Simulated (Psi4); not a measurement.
**SnH4 (SMILES [SnH4]): M06-2X/def2-SVP (core potential, sweep point 8)**

What is the vertical ionisation energy of SnH4 at M06-2X/def2-SVP (core potential, sweep point 8)? 

Program for the calculation: Psi4 1.11.

4 further runs of the same task are left out: 4 set aside as unsound or not needed.

### Step 1. The structure to begin with

The species is SnH4 (5 atoms), meant as a singlet with charge 0. SMILES: `[SnH4]`. Geometry: relaxed at PBE0-D4/def2-TZVP.

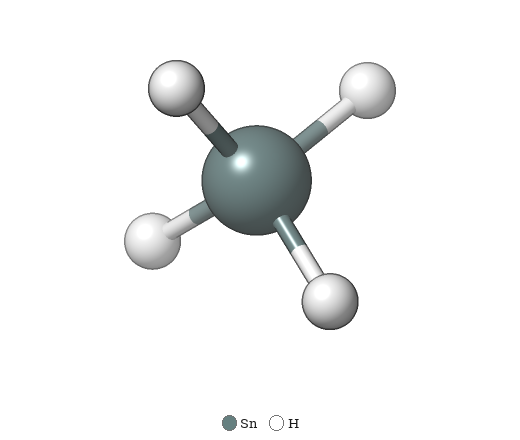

Viewed from a chosen angle; tin teal, hydrogen white.

### Step 2. The energy at M06-2X/def2-SVP (core potential, sweep point 8)

Input file calc.in:

```
memory 1.6 GB

molecule geom {
  Sn     0.000030     0.000010     0.000040
  H      0.823920    -0.853480     1.222940
  H     -1.563610     0.403420     0.543140
  H     -0.116810    -0.974610    -1.392490
  H      0.856470     1.424640    -0.373640
  symmetry c1
}

set {
  basis def2-SVP
  puream true
  scf_type pk
  dft_radial_points 250
  dft_spherical_points 1202
}

energy_value, wavefunction = energy('m06-2x', return_wfn=True)
print_variables()
```

Command:

```console
$ psi4 -n 1 calc.in calc.out
```

calc.out:

```text
[...]
    !!!  WARNING: ECP capability is in beta. Please check occupations closely.  !!!
[...]
  Running in c1 symmetry.
[...]
  Nuclear repulsion =   28.473969965174199
[...]
  Multiplicity = 1
[...]
  Nalpha       = 13
  Nbeta        = 13
[...]
    Number of basis functions: 46
[...]
   @RKS iter   1:  -216.54297929991168   -1.49221e+00   4.62556e-03 DIIS/ADIIS
[...]
   @RKS iter   6:  -216.57090413302430   -9.68390e-09   4.23223e-07 DIIS
[...]
    Orbital Energies [Eh]
    ---------------------
    Doubly Occupied:
       1A     -5.326854     2A     -3.641118     3A     -3.641115
       4A     -3.641114     5A     -1.154289     6A     -1.154288
       7A     -1.154288     8A     -1.148939     9A     -1.148935
      10A     -0.578669    11A     -0.375724    12A     -0.375710
      13A     -0.375678
[...]
  @RKS Final Energy:  -216.57090413302430
   => Energetics <=
    Nuclear Repulsion Energy =             28.4739699651741986
    One-Electron Energy =                -434.9521870354618613
    Two-Electron Energy =                 199.3540803679018438
    DFT Exchange-Correlation Energy =      -9.4467674306384808
    Empirical Dispersion Energy =           0.0000000000000000
    VV10 Nonlocal Energy =                  0.0000000000000000
    Total Energy =                       -216.5709041330242997
[...]
 Multipole Moments:
 ------------------------------------------------------------------------------------
     Multipole            Electronic (a.u.)      Nuclear  (a.u.)        Total (a.u.)
 ------------------------------------------------------------------------------------
 L = 1.  Multiply by 2.5417464519 to convert [e a0] to [Debye]
 Dipole X            :          0.0003060           -0.0002235            0.0000825
 Dipole Y            :          0.0001431           -0.0001043            0.0000387
 Dipole Z            :          0.0004110           -0.0003129            0.0000980
 Magnitude           :                                                    0.0001338
[...]
```

Run time: 43 s. Hardware: 1 thread of Intel Xeon at 2.70GHz, shared host; peak memory 1.3 GiB.

### Step 3. The doublet cation at the same level

Input file job.in:

```
memory 1.6 GB

molecule {
  1 2
  Sn     0.000030     0.000010     0.000040
  H      0.823920    -0.853480     1.222940
  H     -1.563610     0.403420     0.543140
  H     -0.116810    -0.974610    -1.392490
  H      0.856470     1.424640    -0.373640
  symmetry c1
}

set basis def2-SVP
set reference uks
set puream true
set scf_type pk
set dft_radial_points 250
set dft_spherical_points 1202
set maxiter 100

energy('m06-2x')
```

Command:

```console
$ psi4 -i job.in -o job.out -n 1
```

job.out:

```text
[...]
    !!!  WARNING: ECP capability is in beta. Please check occupations closely.  !!!
[...]
  Running in c1 symmetry.
[...]
  Nuclear repulsion =   28.473969965174199
[...]
  Multiplicity = 2
[...]
  Nalpha       = 13
  Nbeta        = 12
[...]
    Number of basis functions: 46
[...]
   @UKS iter   1:  -216.12220243663117   -1.07143e+00   3.78642e-03 ADIIS/DIIS
[...]
   @UKS iter  33:  -216.14427739821147   -1.24072e-07   1.94014e-07 DIIS
[...]
   @S^2 Observed:                7.778932597E-01
[...]
    Orbital Energies [Eh]
    ---------------------
    Alpha Occupied:
       1A     -5.602676     2A     -3.925259     3A     -3.914113
       4A     -3.910686     5A     -1.436684     6A     -1.436295
       7A     -1.426199     8A     -1.421725     9A     -1.418108
      10A     -0.865507    11A     -0.710149    12A     -0.643597
      13A     -0.600451
    Alpha Virtual:
      14A     -0.178921    15A     -0.169436    16A     -0.152673
      17A     -0.140286    18A      0.004691    19A      0.036139
      20A      0.047376    21A      0.053750    22A      0.091710
      23A      0.101854    24A      0.250666    25A      0.257559
[...]
  @UKS Final Energy:  -216.14427739821147
   => Energetics <=
    Nuclear Repulsion Energy =             28.4739699651741986
    One-Electron Energy =                -427.8392244893708494
    Two-Electron Energy =                 192.5234851253448767
    DFT Exchange-Correlation Energy =      -9.3025079993597064
    Empirical Dispersion Energy =           0.0000000000000000
    VV10 Nonlocal Energy =                  0.0000000000000000
    Total Energy =                       -216.1442773982114716
[...]
 Multipole Moments:
 ------------------------------------------------------------------------------------
     Multipole            Electronic (a.u.)      Nuclear  (a.u.)        Total (a.u.)
 ------------------------------------------------------------------------------------
 L = 1.  Multiply by 2.5417464519 to convert [e a0] to [Debye]
 Dipole X            :         -0.2393885           -0.0002235           -0.2396120
 Dipole Y            :          0.6188802           -0.0001043            0.6187759
 Dipole Z            :          0.0578612           -0.0003129            0.0575483
 Magnitude           :                                                    0.6660400
[...]
```

Run time: 4.3 min. Hardware: 1 thread of Intel Xeon at 2.70GHz, shared host; peak memory 1.3 GiB.

### Step 4. What came out

Level: M06-2X/def2-SVP (core potential, sweep point 8).

```
                                          quantity          value
                        singlet SnH4: total energy  -216.57090 Eh
                       singlet SnH4: dipole moment         0.00 D
                         singlet SnH4: HOMO energy      -10.22 eV
                         singlet SnH4: LUMO energy        1.72 eV
                       singlet SnH4: HOMO–LUMO gap       11.94 eV
                      doublet cation: total energy  -216.14428 Eh
doublet cation: HOMO energy (highest over α and β)      -16.34 eV
 doublet cation: LUMO energy (lowest over α and β)      -13.03 eV
                              doublet cation: ⟨S²⟩          0.778
vertical ionisation energy (to the doublet cation)      11.609 eV
```

What this shows: The vertical ionisation energy comes to 11.61 eV (268 kcal/mol). The negative HOMO energy of the first species, 10.22 eV, lies 1.39 eV below that difference.
